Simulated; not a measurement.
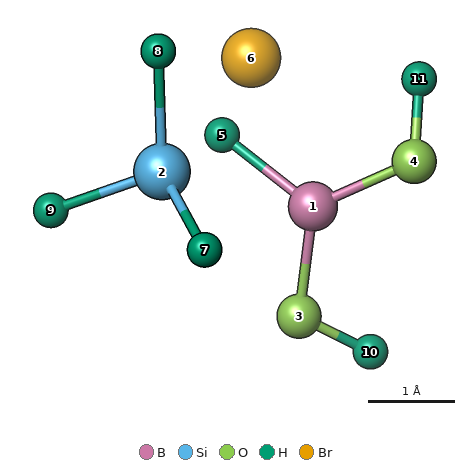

The starting structure (ball-and-stick view, seen at a tilt; atoms are numbered from 1 in the order of the input). Bond lengths as drawn: B–H 1.37 Å, B–O 1.35 to 1.36 Å, H–O 0.97 Å and H–Si 1.48 to 1.49 Å.

## Molecular dynamics of BSiH6BrO2 (part 1 of 3)

BSiH6BrO2, computed with RKS B3LYP-D4/def2-SVP.

It belongs to a series of runs on one base structure; here: dynamics from the highest image of the converged band. Figures and captions count atoms from 1; the log counts them from 0 in places.

## Input file
```yaml
crystal:
  periodic: [false, false, false]
  atoms:
    - { symbol: B, position_ang: [-0.688508, 0.270838, -0.208322] }
    - { symbol: Si, position_ang: [1.481801, -0.299019, -0.073521] }
    - { symbol: O, position_ang: [-1.045839, -0.053444, -1.471353] }
    - { symbol: O, position_ang: [-1.027696, 1.435806, 0.403294] }
    - { symbol: H, position_ang: [-0.145138, -0.752372, 0.530083] }
    - { symbol: Br, position_ang: [-1.490602, -1.504709, 1.568318] }
    - { symbol: H, position_ang: [1.901996, 0.784051, -1.005008] }
    - { symbol: H, position_ang: [2.044198, -0.08904, 1.284398] }
    - { symbol: H, position_ang: [1.791193, -1.644273, -0.616045] }
    - { symbol: H, position_ang: [-1.811105, 0.452428, -1.780662] }
    - { symbol: H, position_ang: [-1.010396, 1.399733, 1.368715] }
basis:
  gaussian: { orbitals: def2-SVP }
hamiltonian:
  xc: b3lyp
  dispersion: d4
md:
  timestep: 0.5
  n_steps: 200
  ensemble: nve
  temperature: 300.0
  initial_velocities: maxwell_boltzmann
  seed: 8601
```

Run on 4 threads of Arm Neoverse N1, 16 GiB of memory available, shared host.

Command:
```bash
dft run input.yaml --threads 4 --pin off --max-ram 5120MiB --backend cpu --events-out ev --progress --plain --runs-dir out
```

## What the program printed
```
Engine: dft, aarch64-unknown-linux-gnu
Functional definition: B3LYP
  parameter a0 = 0.2
  parameter ax = 0.72
  parameter ac = 0.81
  exchange = (1 - a0 - ax)*slater_x + ax*b88_x + a0*exact_x
  correlation = (1 - ac)*vwn_rpa_c + ac*lyp_c
1277 factors; integrals over basis functions are off by at most 3.7e-4 eV
mean field evaluation 1: about -82774.0138 eV, gradient 6.1e1 eV
mean field evaluation 2: about -82763.3177 eV, gradient 9.8e1 eV
mean field evaluation 4: about -82780.4029 eV, gradient 4.1e0 eV
mean field evaluation 8: about -82780.4689 eV, gradient 6.1e-2 eV
mean field evaluation 16: about -82780.4689 eV, gradient 1.4e-5 eV
mean field -82780.46893571 eV, -3042.1261227701 hartree, gradient 1.4e-5 eV, S^2 0.000000; 0 other end points of the search recorded, 0 dependent functions left out
the calculation of the forces begins
reference -82780.46920096 eV, -3042.1261325179 hartree; 38, 38 occupied and 84, 84 virtual orbitals, 1277 factors
md step     0: t =     0.00 fs  T =   300.0 K  F+E_penalty+E_count = -82780.88581960 eV  E_kin = 0.349002 eV  conserved = -82780.53681760 eV  (27 SCF iters)
these checks for a lower state are left out or cut short: starts, cluster_reference, orbital_swaps, neighbouring_geometries, increment
1277 factors; integrals over basis functions are off by at most 3.9e-4 eV
mean field -82780.46233289 eV, -3042.1258801211 hartree, gradient 1.6e-5 eV, S^2 0.000000; 0 other end points of the search recorded, 0 dependent functions left out
the calculation of the forces begins
reference -82780.46259866 eV, -3042.1258898880 hartree; 38, 38 occupied and 84, 84 virtual orbitals, 1277 factors
md step     1: t =     0.50 fs  T =   294.0 K  F+E_penalty+E_count = -82780.87876332 eV  E_kin = 0.342078 eV  conserved = -82780.53668561 eV  (31 SCF iters, 3 dispersion substeps)
[... from here on the SCF iterations and repeated set-up lines of each step are left out, up to the last step ...]
md step     2: t =     1.00 fs  T =   277.6 K  F+E_penalty+E_count = -82780.85939163 eV  E_kin = 0.322937 eV  conserved = -82780.53645438 eV  (30 SCF iters, 3 dispersion substeps)
md step     3: t =     1.50 fs  T =   253.6 K  F+E_penalty+E_count = -82780.83117064 eV  E_kin = 0.294998 eV  conserved = -82780.53617301 eV  (30 SCF iters, 3 dispersion substeps)
md step     4: t =     2.00 fs  T =   225.7 K  F+E_penalty+E_count = -82780.79840625 eV  E_kin = 0.262514 eV  conserved = -82780.53589186 eV  (31 SCF iters, 3 dispersion substeps)
md step     5: t =     2.50 fs  T =   197.6 K  F+E_penalty+E_count = -82780.76546763 eV  E_kin = 0.229821 eV  conserved = -82780.53564705 eV  (30 SCF iters, 3 dispersion substeps)
md step     6: t =     3.00 fs  T =   172.6 K  F+E_penalty+E_count = -82780.73620229 eV  E_kin = 0.200743 eV  conserved = -82780.53545965 eV  (31 SCF iters, 3 dispersion substeps)
md step     7: t =     3.50 fs  T =   153.2 K  F+E_penalty+E_count = -82780.71358048 eV  E_kin = 0.178242 eV  conserved = -82780.53533851 eV  (30 SCF iters, 3 dispersion substeps)
md step     8: t =     4.00 fs  T =   141.2 K  F+E_penalty+E_count = -82780.69953774 eV  E_kin = 0.164253 eV  conserved = -82780.53528454 eV  (24 SCF iters, 3 dispersion substeps)
md step     9: t =     4.50 fs  T =   137.2 K  F+E_penalty+E_count = -82780.69493927 eV  E_kin = 0.159642 eV  conserved = -82780.53529707 eV  (23 SCF iters, 3 dispersion substeps)
md step    10: t =     5.00 fs  T =   141.2 K  F+E_penalty+E_count = -82780.69958422 eV  E_kin = 0.164208 eV  conserved = -82780.53537584 eV  (23 SCF iters, 3 dispersion substeps)
md step    11: t =     5.50 fs  T =   151.9 K  F+E_penalty+E_count = -82780.71221591 eV  E_kin = 0.176696 eV  conserved = -82780.53551973 eV  (23 SCF iters, 3 dispersion substeps)
md step    12: t =     6.00 fs  T =   167.5 K  F+E_penalty+E_count = -82780.73055603 eV  E_kin = 0.194834 eV  conserved = -82780.53572212 eV  (31 SCF iters, 3 dispersion substeps)
md step    13: t =     6.50 fs  T =   185.2 K  F+E_penalty+E_count = -82780.75142452 eV  E_kin = 0.215457 eV  conserved = -82780.53596727 eV  (31 SCF iters, 3 dispersion substeps)
md step    14: t =     7.00 fs  T =   201.8 K  F+E_penalty+E_count = -82780.77101172 eV  E_kin = 0.234785 eV  conserved = -82780.53622688 eV  (31 SCF iters, 3 dispersion substeps)
md step    15: t =     7.50 fs  T =   213.9 K  F+E_penalty+E_count = -82780.78534794 eV  E_kin = 0.248891 eV  conserved = -82780.53645741 eV  (31 SCF iters, 3 dispersion substeps)
md step    16: t =     8.00 fs  T =   218.7 K  F+E_penalty+E_count = -82780.79097688 eV  E_kin = 0.254366 eV  conserved = -82780.53661062 eV  (31 SCF iters, 3 dispersion substeps)
md step    17: t =     8.50 fs  T =   214.1 K  F+E_penalty+E_count = -82780.78573187 eV  E_kin = 0.249093 eV  conserved = -82780.53663871 eV  (30 SCF iters, 3 dispersion substeps)
md step    18: t =     9.00 fs  T =   200.2 K  F+E_penalty+E_count = -82780.76946153 eV  E_kin = 0.232951 eV  conserved = -82780.53651088 eV  (27 SCF iters, 3 dispersion substeps)
md step    19: t =     9.50 fs  T =   179.0 K  F+E_penalty+E_count = -82780.74445838 eV  E_kin = 0.208227 eV  conserved = -82780.53623179 eV  (30 SCF iters, 3 dispersion substeps)
md step    20: t =    10.00 fs  T =   154.3 K  F+E_penalty+E_count = -82780.71533800 eV  E_kin = 0.179487 eV  conserved = -82780.53585082 eV  (30 SCF iters, 3 dispersion substeps)
md step    21: t =    10.50 fs  T =   131.3 K  F+E_penalty+E_count = -82780.68823157 eV  E_kin = 0.152774 eV  conserved = -82780.53545757 eV  (30 SCF iters, 3 dispersion substeps)
md step    22: t =    11.00 fs  T =   115.4 K  F+E_penalty+E_count = -82780.66937729 eV  E_kin = 0.134218 eV  conserved = -82780.53515903 eV  (24 SCF iters, 3 dispersion substeps)
md step    23: t =    11.50 fs  T =   110.4 K  F+E_penalty+E_count = -82780.66347162 eV  E_kin = 0.128428 eV  conserved = -82780.53504320 eV  (24 SCF iters, 3 dispersion substeps)
md step    24: t =    12.00 fs  T =   117.9 K  F+E_penalty+E_count = -82780.67232667 eV  E_kin = 0.137181 eV  conserved = -82780.53514612 eV  (24 SCF iters, 3 dispersion substeps)
md step    25: t =    12.50 fs  T =   136.6 K  F+E_penalty+E_count = -82780.69433033 eV  E_kin = 0.158894 eV  conserved = -82780.53543675 eV  (24 SCF iters, 3 dispersion substeps)
md step    26: t =    13.00 fs  T =   162.5 K  F+E_penalty+E_count = -82780.72491846 eV  E_kin = 0.189088 eV  conserved = -82780.53583095 eV  (31 SCF iters, 3 dispersion substeps)
md step    27: t =    13.50 fs  T =   190.5 K  F+E_penalty+E_count = -82780.75785859 eV  E_kin = 0.221634 eV  conserved = -82780.53622427 eV  (30 SCF iters, 3 dispersion substeps)
md step    28: t =    14.00 fs  T =   215.2 K  F+E_penalty+E_count = -82780.78685329 eV  E_kin = 0.250325 eV  conserved = -82780.53652789 eV  (31 SCF iters, 3 dispersion substeps)
md step    29: t =    14.50 fs  T =   232.3 K  F+E_penalty+E_count = -82780.80692604 eV  E_kin = 0.270235 eV  conserved = -82780.53669149 eV  (30 SCF iters, 3 dispersion substeps)
md step    30: t =    15.00 fs  T =   239.4 K  F+E_penalty+E_count = -82780.81524016 eV  E_kin = 0.278534 eV  conserved = -82780.53670583 eV  (30 SCF iters, 3 dispersion substeps)
md step    31: t =    15.50 fs  T =   236.1 K  F+E_penalty+E_count = -82780.81128331 eV  E_kin = 0.274689 eV  conserved = -82780.53659386 eV  (31 SCF iters, 3 dispersion substeps)
md step    32: t =    16.00 fs  T =   223.6 K  F+E_penalty+E_count = -82780.79655789 eV  E_kin = 0.260163 eV  conserved = -82780.53639501 eV  (31 SCF iters, 3 dispersion substeps)
md step    33: t =    16.50 fs  T =   204.5 K  F+E_penalty+E_count = -82780.77400695 eV  E_kin = 0.237858 eV  conserved = -82780.53614881 eV  (31 SCF iters, 3 dispersion substeps)
md step    34: t =    17.00 fs  T =   181.8 K  F+E_penalty+E_count = -82780.74738662 eV  E_kin = 0.211495 eV  conserved = -82780.53589155 eV  (31 SCF iters, 3 dispersion substeps)
md step    35: t =    17.50 fs  T =   159.1 K  F+E_penalty+E_count = -82780.72068821 eV  E_kin = 0.185036 eV  conserved = -82780.53565259 eV  (31 SCF iters, 3 dispersion substeps)
md step    36: t =    18.00 fs  T =   139.4 K  F+E_penalty+E_count = -82780.69765499 eV  E_kin = 0.162198 eV  conserved = -82780.53545653 eV  (25 SCF iters, 3 dispersion substeps)
md step    37: t =    18.50 fs  T =   125.5 K  F+E_penalty+E_count = -82780.68137886 eV  E_kin = 0.146056 eV  conserved = -82780.53532266 eV  (27 SCF iters, 3 dispersion substeps)
md step    38: t =    19.00 fs  T =   119.2 K  F+E_penalty+E_count = -82780.67397395 eV  E_kin = 0.138708 eV  conserved = -82780.53526553 eV  (23 SCF iters, 3 dispersion substeps)
md step    39: t =    19.50 fs  T =   121.2 K  F+E_penalty+E_count = -82780.67633878 eV  E_kin = 0.141047 eV  conserved = -82780.53529183 eV  (25 SCF iters, 3 dispersion substeps)
md step    40: t =    20.00 fs  T =   131.2 K  F+E_penalty+E_count = -82780.68804736 eV  E_kin = 0.152648 eV  conserved = -82780.53539921 eV  (25 SCF iters, 3 dispersion substeps)
md step    41: t =    20.50 fs  T =   147.7 K  F+E_penalty+E_count = -82780.70739536 eV  E_kin = 0.171820 eV  conserved = -82780.53557545 eV  (31 SCF iters, 3 dispersion substeps)
md step    42: t =    21.00 fs  T =   168.3 K  F+E_penalty+E_count = -82780.73160250 eV  E_kin = 0.195803 eV  conserved = -82780.53579987 eV  (31 SCF iters, 3 dispersion substeps)
md step    43: t =    21.50 fs  T =   190.1 K  F+E_penalty+E_count = -82780.75714261 eV  E_kin = 0.221095 eV  conserved = -82780.53604719 eV  (31 SCF iters, 3 dispersion substeps)
md step    44: t =    22.00 fs  T =   209.6 K  F+E_penalty+E_count = -82780.78016013 eV  E_kin = 0.243872 eV  conserved = -82780.53628821 eV  (30 SCF iters, 3 dispersion substeps)
md step    45: t =    22.50 fs  T =   223.9 K  F+E_penalty+E_count = -82780.79695288 eV  E_kin = 0.260463 eV  conserved = -82780.53648991 eV  (31 SCF iters, 3 dispersion substeps)
md step    46: t =    23.00 fs  T =   230.3 K  F+E_penalty+E_count = -82780.80451057 eV  E_kin = 0.267895 eV  conserved = -82780.53661559 eV  (30 SCF iters, 3 dispersion substeps)
md step    47: t =    23.50 fs  T =   227.3 K  F+E_penalty+E_count = -82780.80108725 eV  E_kin = 0.264458 eV  conserved = -82780.53662903 eV  (30 SCF iters, 3 dispersion substeps)
md step    48: t =    24.00 fs  T =   215.1 K  F+E_penalty+E_count = -82780.78673736 eV  E_kin = 0.250231 eV  conserved = -82780.53650679 eV  (30 SCF iters, 3 dispersion substeps)
md step    49: t =    24.50 fs  T =   195.5 K  F+E_penalty+E_count = -82780.76366034 eV  E_kin = 0.227414 eV  conserved = -82780.53624669 eV  (30 SCF iters, 3 dispersion substeps)
md step    50: t =    25.00 fs  T =   172.2 K  F+E_penalty+E_count = -82780.73617917 eV  E_kin = 0.200297 eV  conserved = -82780.53588265 eV  (31 SCF iters, 3 dispersion substeps)
md step    51: t =    25.50 fs  T =   150.2 K  F+E_penalty+E_count = -82780.71018032 eV  E_kin = 0.174696 eV  conserved = -82780.53548448 eV  (30 SCF iters, 3 dispersion substeps)
md step    52: t =    26.00 fs  T =   134.8 K  F+E_penalty+E_count = -82780.69200500 eV  E_kin = 0.156858 eV  conserved = -82780.53514660 eV  (30 SCF iters, 3 dispersion substeps)
md step    53: t =    26.50 fs  T =   130.7 K  F+E_penalty+E_count = -82780.68698973 eV  E_kin = 0.152030 eV  conserved = -82780.53496007 eV  (31 SCF iters, 3 dispersion substeps)
md step    54: t =    27.00 fs  T =   140.2 K  F+E_penalty+E_count = -82780.69807458 eV  E_kin = 0.163095 eV  conserved = -82780.53498007 eV  (30 SCF iters, 3 dispersion substeps)
md step    55: t =    27.50 fs  T =   163.1 K  F+E_penalty+E_count = -82780.72496361 eV  E_kin = 0.189760 eV  conserved = -82780.53520405 eV  (31 SCF iters, 3 dispersion substeps)
md step    56: t =    28.00 fs  T =   196.5 K  F+E_penalty+E_count = -82780.76416821 eV  E_kin = 0.228597 eV  conserved = -82780.53557147 eV  (26 SCF iters, 3 dispersion substeps)
md step    57: t =    28.50 fs  T =   235.5 K  F+E_penalty+E_count = -82780.80993609 eV  E_kin = 0.273950 eV  conserved = -82780.53598594 eV  (30 SCF iters, 3 dispersion substeps)
md step    58: t =    29.00 fs  T =   274.5 K  F+E_penalty+E_count = -82780.85573152 eV  E_kin = 0.319382 eV  conserved = -82780.53634977 eV  (29 SCF iters, 3 dispersion substeps)
md step    59: t =    29.50 fs  T =   308.7 K  F+E_penalty+E_count = -82780.89575502 eV  E_kin = 0.359161 eV  conserved = -82780.53659360 eV  (29 SCF iters, 3 dispersion substeps)
md step    60: t =    30.00 fs  T =   334.7 K  F+E_penalty+E_count = -82780.92605098 eV  E_kin = 0.389361 eV  conserved = -82780.53669018 eV  (29 SCF iters, 3 dispersion substeps)
md step    61: t =    30.50 fs  T =   351.0 K  F+E_penalty+E_count = -82780.94497496 eV  E_kin = 0.408324 eV  conserved = -82780.53665101 eV  (29 SCF iters, 3 dispersion substeps)
md step    62: t =    31.00 fs  T =   358.1 K  F+E_penalty+E_count = -82780.95305137 eV  E_kin = 0.416536 eV  conserved = -82780.53651566 eV  (30 SCF iters, 3 dispersion substeps)
md step    63: t =    31.50 fs  T =   357.7 K  F+E_penalty+E_count = -82780.95241050 eV  E_kin = 0.416086 eV  conserved = -82780.53632470 eV  (29 SCF iters, 3 dispersion substeps)
md step    64: t =    32.00 fs  T =   352.4 K  F+E_penalty+E_count = -82780.94610340 eV  E_kin = 0.409986 eV  conserved = -82780.53611755 eV  (30 SCF iters, 3 dispersion substeps)
md step    65: t =    32.50 fs  T =   345.2 K  F+E_penalty+E_count = -82780.93748221 eV  E_kin = 0.401564 eV  conserved = -82780.53591798 eV  (29 SCF iters, 3 dispersion substeps)
md step    66: t =    33.00 fs  T =   338.7 K  F+E_penalty+E_count = -82780.92980617 eV  E_kin = 0.394070 eV  conserved = -82780.53573641 eV  (29 SCF iters, 3 dispersion substeps)
md step    67: t =    33.50 fs  T =   335.7 K  F+E_penalty+E_count = -82780.92606667 eV  E_kin = 0.390492 eV  conserved = -82780.53557509 eV  (30 SCF iters, 3 dispersion substeps)
md step    68: t =    34.00 fs  T =   338.2 K  F+E_penalty+E_count = -82780.92893380 eV  E_kin = 0.393495 eV  conserved = -82780.53543874 eV  (30 SCF iters, 3 dispersion substeps)
md step    69: t =    34.50 fs  T =   348.4 K  F+E_penalty+E_count = -82780.94066648 eV  E_kin = 0.405323 eV  conserved = -82780.53534392 eV  (30 SCF iters, 3 dispersion substeps)
md step    70: t =    35.00 fs  T =   367.5 K  F+E_penalty+E_count = -82780.96285566 eV  E_kin = 0.427538 eV  conserved = -82780.53531796 eV  (29 SCF iters, 3 dispersion substeps)
md step    71: t =    35.50 fs  T =   395.9 K  F+E_penalty+E_count = -82780.99599088 eV  E_kin = 0.460598 eV  conserved = -82780.53539242 eV  (31 SCF iters, 3 dispersion substeps)
md step    72: t =    36.00 fs  T =   432.7 K  F+E_penalty+E_count = -82781.03897081 eV  E_kin = 0.503384 eV  conserved = -82780.53558684 eV  (30 SCF iters, 3 dispersion substeps)
md step    73: t =    36.50 fs  T =   475.3 K  F+E_penalty+E_count = -82781.08880138 eV  E_kin = 0.552908 eV  conserved = -82780.53589309 eV  (30 SCF iters, 3 dispersion substeps)
md step    74: t =    37.00 fs  T =   519.6 K  F+E_penalty+E_count = -82781.14072220 eV  E_kin = 0.604452 eV  conserved = -82780.53626989 eV  (29 SCF iters, 3 dispersion substeps)
md step    75: t =    37.50 fs  T =   560.6 K  F+E_penalty+E_count = -82781.18885736 eV  E_kin = 0.652206 eV  conserved = -82780.53665105 eV  (30 SCF iters, 3 dispersion substeps)
md step    76: t =    38.00 fs  T =   593.4 K  F+E_penalty+E_count = -82781.22727247 eV  E_kin = 0.690310 eV  conserved = -82780.53696201 eV  (29 SCF iters, 3 dispersion substeps)
md step    77: t =    38.50 fs  T =   613.8 K  F+E_penalty+E_count = -82781.25116860 eV  E_kin = 0.714032 eV  conserved = -82780.53713660 eV  (29 SCF iters, 3 dispersion substeps)
md step    78: t =    39.00 fs  T =   619.6 K  F+E_penalty+E_count = -82781.25792276 eV  E_kin = 0.720791 eV  conserved = -82780.53713161 eV  (29 SCF iters, 3 dispersion substeps)
md step    79: t =    39.50 fs  T =   611.0 K  F+E_penalty+E_count = -82781.24774873 eV  E_kin = 0.710810 eV  conserved = -82780.53693855 eV  (30 SCF iters, 3 dispersion substeps)
md step    80: t =    40.00 fs  T =   590.8 K  F+E_penalty+E_count = -82781.22382685 eV  E_kin = 0.687244 eV  conserved = -82780.53658321 eV  (29 SCF iters, 3 dispersion substeps)
md step    81: t =    40.50 fs  T =   563.7 K  F+E_penalty+E_count = -82781.19185642 eV  E_kin = 0.655728 eV  conserved = -82780.53612874 eV  (29 SCF iters, 3 dispersion substeps)
md step    82: t =    41.00 fs  T =   535.8 K  F+E_penalty+E_count = -82781.15904162 eV  E_kin = 0.623375 eV  conserved = -82780.53566633 eV  (30 SCF iters, 3 dispersion substeps)
md step    83: t =    41.50 fs  T =   513.5 K  F+E_penalty+E_count = -82781.13266340 eV  E_kin = 0.597368 eV  conserved = -82780.53529508 eV  (29 SCF iters, 3 dispersion substeps)
md step    84: t =    42.00 fs  T =   501.5 K  F+E_penalty+E_count = -82781.11854016 eV  E_kin = 0.583444 eV  conserved = -82780.53509666 eV  (30 SCF iters, 3 dispersion substeps)
md step    85: t =    42.50 fs  T =   502.6 K  F+E_penalty+E_count = -82781.11977696 eV  E_kin = 0.584668 eV  conserved = -82780.53510936 eV  (29 SCF iters, 3 dispersion substeps)
md step    86: t =    43.00 fs  T =   516.5 K  F+E_penalty+E_count = -82781.13617776 eV  E_kin = 0.600860 eV  conserved = -82780.53531825 eV  (29 SCF iters, 3 dispersion substeps)
```

Timing: the B3LYP-D4/def2-SVP dynamics run behind this (11 atoms in its input) took 12 min of wall time on 4 threads of Arm Neoverse N1. The machine was shared with other jobs. The program was a development build.
